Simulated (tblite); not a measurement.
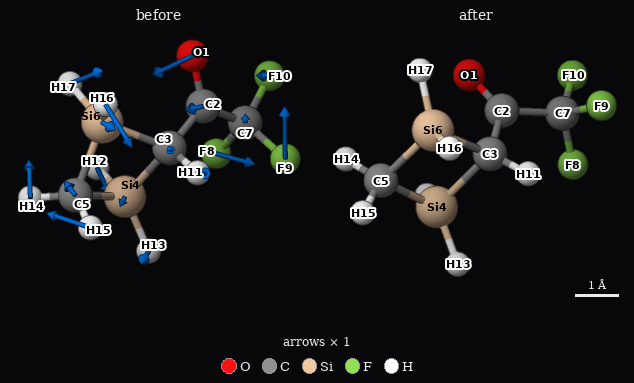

The structure of C$_{4}$H$_{7}$F$_{3}$OSi$_{2}$ before (left) and after (right) a relaxation, at one scale. The blue arrows give the displacements, at their true length.

A ball-and-stick model, seen at a tilt.

All numbers below come from GFN2-xTB geometry optimisation, gas phase (tblite). 

### What changed between the two?

After 150 geometry steps the energy has fallen by 26.1 kcal/mol. The largest move after the best rigid fit is that of O1, 1.49 Å. By element the largest moves are O 1.49 Å, H 1.44 Å, F 1.36 Å, C 0.57 Å, Si 0.53 Å. Some distances before and after: C3–Si6 1.850 → 1.935 Å, C3–Si4 1.885 → 1.967 Å, C2–C7 1.482 → 1.553 Å, C7–F10 1.390 → 1.332 Å. Among the angles between lasting bonds that change: O1–C2–C3 114.9° → 126.8°, C3–C2–C7 123.0° → 113.9°, C5–Si6–H17 107.7° → 116.3°. Among other motions, torsion angles change about C2–C3 by about 50°, C3–Si6 by about 40°, C3–Si4 by about 40°. The run took 2.5 s on 1 thread of Arm Neoverse N1, on a shared host.
